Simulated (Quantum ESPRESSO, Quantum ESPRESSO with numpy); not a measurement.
# Carriers in Li3SF (invented, antiperovskite type), part 5 of 5

Aim: where do the bands of Li3SF (invented, antiperovskite type) have their extrema, how heavy are electrons and holes, and what Seebeck coefficient follows?

Quantum ESPRESSO 7.5; DFT PBEsol, scalar-relativistic, plane waves, GBRV ultrasoft pseudopotentials.

So far, gap on the ground-state mesh (eV): step 2 (a first look on a coarse mesh) 2.60; step 3 (relaxing cell and atoms, occupations fixed, SCF threshold …) 3.90. The relaxed cell has a = 4.463 Å (conventional setting).

## Step 7: Curvature at the band edges

Central differences along 13 directions give the curvature at each extremum. Two step lengths are used, which the caption names.

File bands.in:

```
&control
  verbosity = 'high'
   calculation = 'bands'
   prefix = 'x'
   outdir = './tmp'
   pseudo_dir = './pseudo'
/
&system
  nbnd = 22
   ibrav = 0
   nat = 5
   ntyp = 3
   ecutwfc = 45.0
   ecutrho = 270.0
   occupations = 'fixed'
/
&electrons
  diago_full_acc = .true.
  diago_thr_init = 1.0d-9
   conv_thr = 1.0d-12
   mixing_beta = 0.7
   electron_maxstep = 100
/
ATOMIC_SPECIES
 F      18.9984  F.upf
 S      32.0600  S.upf
 Li      6.9400  Li.upf
CELL_PARAMETERS angstrom
     4.463079855    0.000000000    0.000000000
     0.000000000    4.463079855    0.000000000
     0.000000000    0.000000000    4.463079855
ATOMIC_POSITIONS crystal
 F      0.000000000   0.000000000   0.000000000
 S      0.500000000   0.500000000   0.500000000
 Li     0.500000000   0.500000000   0.000000000
 Li     0.500000000   0.000000000   0.500000000
 Li     0.000000000   0.500000000   0.500000000
K_POINTS crystal
 159
   0.000000000  0.000000000  0.000000000 1
   0.005682570  0.000000000  0.000000000 1
   0.000000000  0.005682570  0.000000000 1
   0.000000000  0.000000000  0.005682570 1
   0.004018184  0.004018184  0.000000000 1
   0.004018184 -0.004018184  0.000000000 1
   0.004018184  0.000000000  0.004018184 1
   0.004018184  0.000000000 -0.004018184 1
      [... 151 more points cut here ...]
```

On the command line:

```
$ OMP_NUM_THREADS=1 mpirun -n 4 pw.x -nk 4 -in bands.in > bands.out
```

Log:

```text
[banner, memory and clock lines left out]
Program PWSCF v.7.5

     Atomic positions and unit cell read from directory:
     ./tmp/x.save/

     Message from routine setup:
     using ibrav=0 with symmetry is DISCOURAGED, use correct ibrav instead

     G-vector sticks info

     bravais-lattice index     =            0
     lattice parameter (alat)  =       8.4340  a.u.
     unit-cell volume          =     599.9300 (a.u.)^3
     number of atoms/cell      =            5
     number of atomic types    =            3
     number of electrons       =        22.00
     number of Kohn-Sham states=           22
     kinetic-energy cutoff     =      45.0000  Ry
     charge density cutoff     =     270.0000  Ry
     Exchange-correlation= SLA  PW   PSX  PSC
                           (   1   4  10   8   0   0   0)

     celldm(1)=   8.433999  celldm(2)=   0.000000  celldm(3)=   0.000000
     celldm(4)=   0.000000  celldm(5)=   0.000000  celldm(6)=   0.000000

     crystal axes: (cart. coord. in units of alat)
               a(1) = (   1.000000   0.000000   0.000000 )
               a(2) = (   0.000000   1.000000   0.000000 )
               a(3) = (   0.000000   0.000000   1.000000 )

     reciprocal axes: (cart. coord. in units 2 pi/alat)
               b(1) = (  1.000000  0.000000  0.000000 )
               b(2) = (  0.000000  1.000000  0.000000 )
               b(3) = (  0.000000  0.000000  1.000000 )

     PseudoPot. # 1 for F  read from file:
     ./pseudo/F.upf
     Pseudo is Ultrasoft, Zval =  7.0
     Using radial grid of  799 points,  4 beta functions with:
                l(1) =   0
                l(2) =   0
                l(3) =   1
                l(4) =   1
     Q(r) pseudized with  8 coefficients,  rinner =    0.950   0.950   0.950

     PseudoPot. # 2 for S  read from file:
     ./pseudo/S.upf
     Pseudo is Ultrasoft + core correction, Zval =  6.0
     Using radial grid of  907 points,  6 beta functions with:
                l(1) =   0
                l(2) =   0
                l(3) =   1
                l(4) =   1
                l(5) =   2
                l(6) =   2
     Q(r) pseudized with  8 coefficients,  rinner =    1.300   1.300   1.300
                                                       1.300   1.300

     PseudoPot. # 3 for Li read from file:
     ./pseudo/Li.upf
     Pseudo is Ultrasoft, Zval =  3.0
     Using radial grid of  751 points,  5 beta functions with:
                l(1) =   0
                l(2) =   0
                l(3) =   0
                l(4) =   1
                l(5) =   1
     Q(r) pseudized with 10 coefficients,  rinner =    1.150   1.150   1.150

     atomic species   valence    mass     pseudopotential
     F                 7.00    18.99840     F ( 1.00)
     S                 6.00    32.06000     S ( 1.00)
     Li                3.00     6.94000     Li( 1.00)

     48 Sym. Ops., with inversion, found

   Cartesian axes

     site n.     atom                  positions (alat units)
         1        F      tau(   1) = (   0.0000000   0.0000000   0.0000000  )
         2        S      tau(   2) = (   0.5000000   0.5000000   0.5000000  )
         3        Li     tau(   3) = (   0.5000000   0.5000000   0.0000000  )
         4        Li     tau(   4) = (   0.5000000   0.0000000   0.5000000  )
         5        Li     tau(   5) = (   0.0000000   0.5000000   0.5000000  )

   Crystallographic axes

     site n.     atom                  positions (cryst. coord.)
         1        F      tau(   1) = (  0.0000000  0.0000000  0.0000000  )
         2        S      tau(   2) = (  0.5000000  0.5000000  0.5000000  )
         3        Li     tau(   3) = (  0.5000000  0.5000000  0.0000000  )
         4        Li     tau(   4) = (  0.5000000  0.0000000  0.5000000  )
         5        Li     tau(   5) = (  0.0000000  0.5000000  0.5000000  )

     number of k points=   159
                       cart. coord. in units 2pi/alat
        k(    1) = (   0.0000000   0.0000000   0.0000000), wk =   0.0125786
        k(    2) = (   0.0056826   0.0000000   0.0000000), wk =   0.0125786
        k(    3) = (   0.0000000   0.0056826   0.0000000), wk =   0.0125786
        k(    4) = (   0.0000000   0.0000000   0.0056826), wk =   0.0125786
        k(    5) = (   0.0040182   0.0040182   0.0000000), wk =   0.0125786
        k(    6) = (   0.0040182  -0.0040182   0.0000000), wk =   0.0125786
        [...]

                       cryst. coord.
        k(    1) = (   0.0000000   0.0000000   0.0000000), wk =   0.0125786
        k(    2) = (   0.0056826   0.0000000   0.0000000), wk =   0.0125786
        k(    3) = (   0.0000000   0.0056826   0.0000000), wk =   0.0125786
        k(    4) = (   0.0000000   0.0000000   0.0056826), wk =   0.0125786
        k(    5) = (   0.0040182   0.0040182   0.0000000), wk =   0.0125786
        k(    6) = (   0.0040182  -0.0040182   0.0000000), wk =   0.0125786
        [...]

     Dense  grid:    45025 G-vectors     FFT dimensions: (  45,  45,  45)

     Smooth grid:    24405 G-vectors     FFT dimensions: (  40,  40,  40)

     Dynamical RAM for                 wfc:       1.03 MB

     Dynamical RAM for     wfc (w. buffer):       1.03 MB

     Dynamical RAM for           str. fact:       2.06 MB

     Dynamical RAM for           local pot:       0.00 MB

     Dynamical RAM for          nlocal pot:       2.47 MB

     Dynamical RAM for                qrad:       3.96 MB

     Dynamical RAM for          rho,v,vnew:       4.15 MB

     Dynamical RAM for           G-vectors:       2.76 MB

     Dynamical RAM for          h,s,v(r/c):       0.09 MB

     Dynamical RAM for          <psi|beta>:       0.02 MB

     Dynamical RAM for                 psi:       2.05 MB

     Dynamical RAM for                hpsi:       2.05 MB

     Dynamical RAM for                spsi:       2.05 MB

     Dynamical RAM for      wfcinit/wfcrot:       2.06 MB

     Dynamical RAM for           addusdens:      32.98 MB

     The potential is recalculated from file :
     ./tmp/x.save/charge-density

     Starting wfcs are   23 randomized atomic wfcs

     Band Structure Calculation
     Davidson diagonalization with overlap

     Computing kpt #:     1  of    40 on this pool

     Computing kpt #:     2  of    40 on this pool

     Computing kpt #:     3  of    40 on this pool

     Computing kpt #:     4  of    40 on this pool

     Computing kpt #:     5  of    40 on this pool

     Computing kpt #:     6  of    40 on this pool

     Computing kpt #:     7  of    40 on this pool

     Computing kpt #:     8  of    40 on this pool

     Computing kpt #:     9  of    40 on this pool

     Computing kpt #:    10  of    40 on this pool

     Computing kpt #:    11  of    40 on this pool

     Computing kpt #:    12  of    40 on this pool

     Computing kpt #:    13  of    40 on this pool

     Computing kpt #:    14  of    40 on this pool

     Computing kpt #:    15  of    40 on this pool

     Computing kpt #:    16  of    40 on this pool

[...]
c_bands:  1 eigenvalues not converged

[...]
Computing kpt #:    33  of    40 on this pool

     Computing kpt #:    34  of    40 on this pool

     Computing kpt #:    35  of    40 on this pool

     Computing kpt #:    36  of    40 on this pool

     Computing kpt #:    37  of    40 on this pool

     Computing kpt #:    38  of    40 on this pool

     Computing kpt #:    39  of    40 on this pool

     Computing kpt #:    40  of    40 on this pool

     ethr =  1.00E-09,  avg # of iterations = 59.5

     End of band structure calculation

          k = 0.0000 0.0000 0.0000 (  3071 PWs)   bands (ev):

   -43.8592 -43.8427 -43.8427 -19.1033 -10.7067  -1.8560  -1.8560  -1.8560
    -0.6394  -0.6394  -0.6394   3.4432   7.2851   7.2851   9.6103   9.6103
     9.6103  10.2877  10.2877  10.2877  10.8604  10.8604

          k = 0.0057 0.0000 0.0000 (  3062 PWs)   bands (ev):

   -43.8592 -43.8427 -43.8427 -19.1033 -10.7068  -1.8559  -1.8559  -1.8559
    -0.6395  -0.6394  -0.6394   3.4436   7.2849   7.2852   9.6081   9.6081
     9.6105  10.2852  10.2852  10.2878  10.8596  10.8657

          k = 0.0000 0.0057 0.0000 (  3062 PWs)   bands (ev):

   -43.8592 -43.8427 -43.8427 -19.1033 -10.7068  -1.8559  -1.8559  -1.8559
    -0.6395  -0.6394  -0.6394   3.4436   7.2849   7.2852   9.6081   9.6081
     9.6105  10.2852  10.2852  10.2878  10.8596  10.8657

          k = 0.0000 0.0000 0.0057 (  3062 PWs)   bands (ev):

   -43.8592 -43.8427 -43.8427 -19.1033 -10.7068  -1.8559  -1.8559  -1.8559
    -0.6395  -0.6394  -0.6394   3.4436   7.2849   7.2852   9.6081   9.6081
     9.6105  10.2852  10.2852  10.2878  10.8596  10.8657

     [... levels at further points cut ...]
          k = 0.0328-0.5328-0.5328 (  3064 PWs)   bands (ev):

   -43.8489 -43.8479 -43.8473 -19.0959 -10.8147  -1.9610  -1.9557  -1.3840
    -0.8276  -0.4739  -0.4608   3.7292   6.9371   6.9540   7.4378   7.6488
     7.8253   9.3485  10.3849  12.8871  12.9026  13.5803

     XML data file, pseudopotentials, collected wavefunctions
```

Run time: 32 s. Hardware: 4 MPI ranks of Intel Xeon Platinum 8559C (Emerald Rapids), shared host; peak memory 0.09 GiB; 2.1 min of CPU time.

Numbers from this step:

- gap: 3.898 eV
- least direct gap at the extrema: 4.082 eV

Principal masses from central differences at 0.008 and 0.03 1/Å; none where several bands meet, where no mass tensor could be fitted or where the gap at the point is too small for a parabola; 0.04 and 0.08 1/Å away from Γ, extrapolated to zero step, since the plane-wave count jumps with k. Band extrema:

```
      band  point  k1    k2    k3  valleys in the zone  degeneracy  E - E_VBM (eV)  direct gap there (eV)  m1 (m_e)  m2 (m_e)  m3 (m_e)  DOS mass of one valley (m_e)  conductivity mass (m_e)  non-parabolicity (1/eV)
conduction      Γ   0     0     0                    1           1           3.898                  4.082     0.514     0.514     0.514                         0.514                    0.514                        -
conduction      M   0  -0.5  -0.5                    3           1           4.141                  4.141     0.485     0.485       0.8                         0.573                    0.559                        -
   valence      M   0  -0.5  -0.5                    3           2               0                  4.141         -         -         -                             -                        -                        -
```

Cartesian directions of the cell. Directional masses, by row:

```
      band  point  branch from the edge  offset from the edge (eV)  m along 100 (m_e)  m along 010 (m_e)  m along 001 (m_e)  m along 110 (m_e)  m along 101 (m_e)  m along 011 (m_e)  m along 111 (m_e)
conduction      Γ                     1                          0              0.515              0.515              0.515              0.514              0.514              0.514              0.514
conduction      M                     1                          0                0.8              0.485              0.485              0.604              0.604              0.485              0.559
   valence      M                     1                          0                2.3               1.76               1.76               1.99               1.99               5.78               3.84
   valence      M                     2                          0                2.3               1.61               1.61               1.89               1.89              0.983               1.21
```

Band alignment, in eV, zero at the valence-band maximum:

```csv
,energy (eV)
conduction Γ,3.90
conduction M,4.14
valence M,0.00
valence M,0.00
```

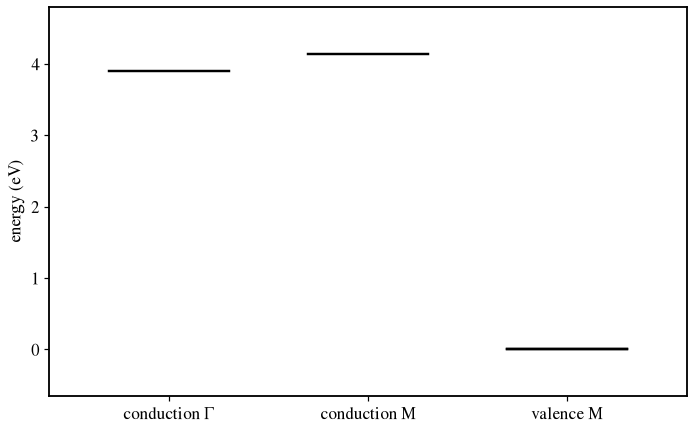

Band alignment.

The refined gap is 3.898 eV, within a few meV of the value on the ground-state mesh.

## Step 8: Transport from the interpolated bands

Boltzmann transport with one relaxation time: doping only moves the chemical potential, and τ drops out of the Seebeck and Hall coefficients.

This step: DFT PBEsol, scalar-relativistic, plane waves, GBRV ultrasoft pseudopotentials (Quantum ESPRESSO with numpy post-processing).

This step gave:

* hole density-of-states mass at 300 K: 8.66 m_e, all valleys
* electron density-of-states mass at 300 K: 0.526 m_e, all valleys; rough where light
* gap used: 3.898 eV

Rigid bands, constant relaxation time; rows that the mesh does not resolve are left out; x, y and z agree. Transport, by row, the first 40 of 48 rows:

```csv
T (K),"doping (cm^-3, + holes)",mu - E_VBM (eV),S x (uV/K),sigma/tau x (1/(Ω m s)),kappa_e/tau x (W/(m K s)),S² sigma/tau x (W/(m K² s)),"R_H, B along z (cm³/C)",Lorenz number (1e-8 V²/K²),conductivity mass (m_e),minority/majority carriers,mean S with tau ~ 1/DOS (uV/K)
300,-1.00e21,4.316,-41.7,4.57e19,3.26e14,7.93e10,-0.00615,2.38,0.617,2.00e-73,-20.2
300,-3.00e20,4.162,-64.3,1.46e19,1.15e14,6.04e10,-0.0207,2.62,0.579,2.50e-70,8.9
300,-1.00e20,4.04,-74.4,5.12e18,3.67e13,2.83e10,-0.0624,2.39,0.551,8.60e-68,-40.6
300,-3.00e19,3.954,-138.5,1.58e18,9.84e12,3.02e10,-0.208,2.08,0.537,7.90e-66,-101.3
300,-1.00e19,3.908,-218.6,5.30e17,3.10e12,2.53e10,-0.625,1.95,0.532,1.40e-64,-175.9
300,-3.00e18,3.87,-316.8,1.60e17,9.04e11,1.60e10,-2.08,1.89,0.53,2.00e-63,-271.5
300,-1.00e18,3.84,-409.8,5.32e16,2.99e11,8.94e9,-6.24,1.87,0.529,2.00e-62,-363.6
300,-1.00e17,3.78,-607.5,5.32e15,2.98e10,1.97e9,-62.4,1.86,0.529,2.00e-60,-560.9
300,1.00e17,0.2265,970.3,1.22e15,6.16e9,1.15e9,49.3,1.68,2.31,2.00e-60,909.3
300,1.00e18,0.167,771.9,1.22e16,6.16e10,7.27e9,4.93,1.68,2.31,2.00e-62,710.9
300,3.00e18,0.1386,677.3,3.66e16,1.85e11,1.68e10,1.64,1.68,2.31,2.30e-63,616.3
300,1.00e19,0.1074,573.6,1.22e17,6.16e11,4.01e10,0.493,1.68,2.31,2.00e-64,512.7
300,3.00e19,0.0787,479.2,3.66e17,1.85e12,8.39e10,0.164,1.68,2.31,2.20e-65,418.4
300,1.00e20,0.0468,376.3,1.21e18,6.16e12,1.72e11,0.0492,1.69,2.32,1.90e-66,316
300,3.00e20,0.016,284.1,3.60e18,1.85e13,2.90e11,0.0163,1.71,2.35,2.00e-67,224.7
300,1.00e21,-0.0228,188.5,1.15e19,6.16e13,4.08e11,0.0048,1.79,2.46,1.30e-68,129.8
600,-1.00e21,4.305,-79.2,4.51e19,6.21e14,2.82e11,-0.00616,2.3,0.625,1.60e-36,-32.4
600,-3.00e20,4.137,-120,1.44e19,2.26e14,2.08e11,-0.0207,2.61,0.586,1.40e-34,-22.6
600,-1.00e20,4.016,-157.1,5.01e18,7.95e13,1.24e11,-0.0624,2.65,0.562,4.30e-33,-78.4
600,-3.00e19,3.918,-233,1.54e18,2.24e13,8.34e10,-0.208,2.43,0.55,9.60e-32,-164.9
600,-1.00e19,3.85,-319.3,5.15e17,7.23e12,5.25e10,-0.625,2.34,0.547,1.10e-30,-252.9
600,-3.00e18,3.783,-420.1,1.55e17,2.14e12,2.74e10,-2.08,2.3,0.545,1.30e-29,-354.1
600,-1.00e18,3.725,-514,5.17e16,7.11e11,1.37e10,-6.25,2.29,0.545,1.20e-28,-448
600,-1.00e17,3.606,-712,5.17e15,7.10e10,2.62e9,-62.5,2.29,0.545,1.20e-26,-646
600,1.00e17,0.5204,1062,8.73e14,6.72e9,9.84e8,43.6,1.28,3.23,1.20e-26,1001
600,1.00e18,0.4014,863.6,8.73e15,6.72e10,6.51e9,4.36,1.28,3.23,1.20e-28,802.8
600,3.00e18,0.3446,768.9,2.62e16,2.01e11,1.55e10,1.45,1.28,3.23,1.40e-29,708.2
600,1.00e19,0.2823,665.2,8.72e16,6.71e11,3.86e10,0.436,1.28,3.23,1.20e-30,604.5
600,3.00e19,0.2254,570.6,2.62e17,2.01e12,8.51e10,0.145,1.28,3.23,1.30e-31,509.9
600,1.00e20,0.1627,467.1,8.69e17,6.69e12,1.90e11,0.0434,1.28,3.24,1.20e-32,406.5
600,3.00e20,0.1047,373.3,2.58e18,2.00e13,3.60e11,0.0143,1.29,3.27,1.30e-33,312.9
600,1.00e21,0.0385,272.2,8.34e18,6.50e13,6.18e11,0.00414,1.3,3.38,1.10e-34,212.7
900,-1.00e21,4.287,-111.1,4.42e19,8.78e14,5.46e11,-0.00617,2.21,0.638,4.90e-24,-43.2
900,-3.00e20,4.103,-168.6,1.41e19,3.14e14,4.01e11,-0.0207,2.48,0.6,1.70e-22,-59.2
900,-1.00e20,3.972,-228.2,4.86e18,1.15e14,2.53e11,-0.0623,2.63,0.58,2.80e-21,-122.1
900,-3.00e19,3.856,-314,1.48e18,3.51e13,1.46e11,-0.208,2.63,0.571,4.20e-20,-213.9
900,-1.00e19,3.763,-402.9,4.96e17,1.17e13,8.06e10,-0.624,2.62,0.568,4.10e-19,-304.8
900,-3.00e18,3.667,-504.6,1.49e17,3.50e12,3.80e10,-2.08,2.61,0.566,4.80e-18,-407.2
900,-1.00e18,3.581,-598.7,4.98e16,1.17e12,1.78e10,-6.24,2.61,0.566,4.30e-17,-501.4
900,-1.00e17,3.402,-796.8,4.98e15,1.17e11,3.16e9,-62.4,2.61,0.566,4.30e-15,-699.7
```

Mean of the diagonal. The Seebeck coefficient by p-type doping:

| p-type doping (cm^-3) | 300 K (μV/K) | 600 K (μV/K) | 900 K (μV/K) |
| --- | --- | --- | --- |
| 1.0e17 | 970 | 1062 | 1102 |
| 1.0e18 | 772 | 864 | 904 |
| 3.0e18 | 677 | 769 | 809 |
| 1.0e19 | 574 | 665 | 706 |
| 3.0e19 | 479 | 571 | 611 |
| 1.0e20 | 376 | 467 | 507 |
| 3.0e20 | 284 | 373 | 413 |
| 1.0e21 | 188 | 272 | 310 |

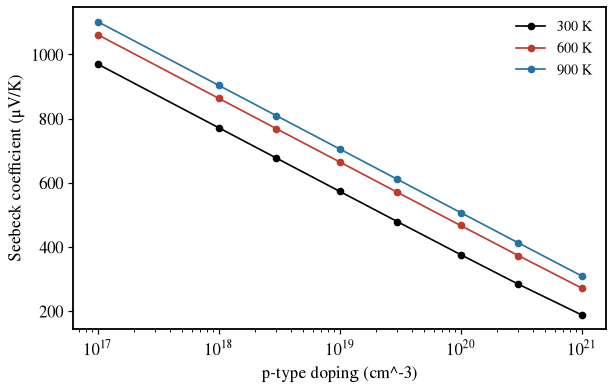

Seebeck coefficient against p-type doping.

The density of states has structure finer than the step of the table below, so its rows give means over 0.5 eV, whole bins alone (the curve runs from -1.5 to 5.38 eV). Peaks (eV: height): -1.38: 22.3, -0.42: 14.8, -0.18: 19.0, 5.06: 3.27.

The density of states by energy, zero at the valence-band maximum; means over each step:

```csv
energy (eV),density of states (states/eV/cell)
-1.0,5.23
-0.5,7.10
0.0,4.90
0.5,0
1.0,0
1.5,0
2.0,0
2.5,0
3.0,0
3.5,0
4.0,0.111
4.5,0.850
5.0,2.26
```

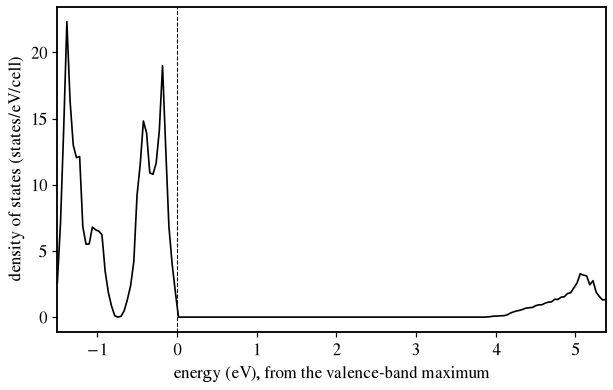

Density of states, plotted against energy.

Settings: bands on 12×12×12 points, 599 star functions (5 a point), sums on 77×77×77; no shift of the gap.

The thermal density-of-states mass of electrons, 0.53 mₑ, agrees with 0.51 mₑ from the curvature and the valley count.

## Step 9: Results

- gap: 3.898 eV, indirect
- valence-band maximum: M
- conduction-band minimum: Γ
- electron masses (mₑ): 0.514, 0.514, 0.514
- hole valleys: 3
- hole masses along [100], from the top branch down (mₑ): 2.3, 2.3
- hole masses along [111], from the top branch down (mₑ): 3.84, 1.21
- Seebeck coefficient at 300 K, n-type 1e19 cm⁻³ (x, y, z): -219, -219, -219 µV/K
- Seebeck coefficient at 300 K, p-type 1e19 cm⁻³ (x, y, z): 574, 574, 574 µV/K

What this shows: Li3SF (invented, antiperovskite type) has an indirect gap of 3.90 eV at this level, from M to Γ, with conductivity masses of 0.51 mₑ (from the curvature) for electrons and 2.3 mₑ (thermal average) for holes. The conduction valley is nearly isotropic. A second conduction valley lies only 0.243 eV higher and fills at high doping or temperature. The valence top is 2-fold degenerate, so holes have several branches whose masses depend on direction. At 1e20 cm⁻³ and 300 K the power factor over τ is larger for holes, by a factor of 6.1; equal relaxation times are assumed, which favours heavy bands. Between 1e17 and 1e18 cm⁻³ the Seebeck coefficient of holes falls by 198 µV/K, the (k/e) ln 10 = 198 µV/K a decade of a non-degenerate gas. Holes in wide-gap halides tend to trap themselves and hop, and such crystals are hard to dope, so the p-type rows are formal. Semilocal functionals usually give gaps that are too small, and light masses that are too light along with them. The structure was built on a prototype and is not known to exist; its stability against other structures was not tested. A zone-centre mode is imaginary: this structure is unstable and would distort.

[Launcher and loader lines and one remark on files are left out of these logs.]

[Logs are printed without paths, hosts, clocks, repeated set-up lines and the standing remarks that a program may print on its own settings, such as how far it seeks lower states.]

[Hosts, paths, dates, database ids (printed as entryN), source tags and the programs' standing remarks are cut or masked in the printed files.]
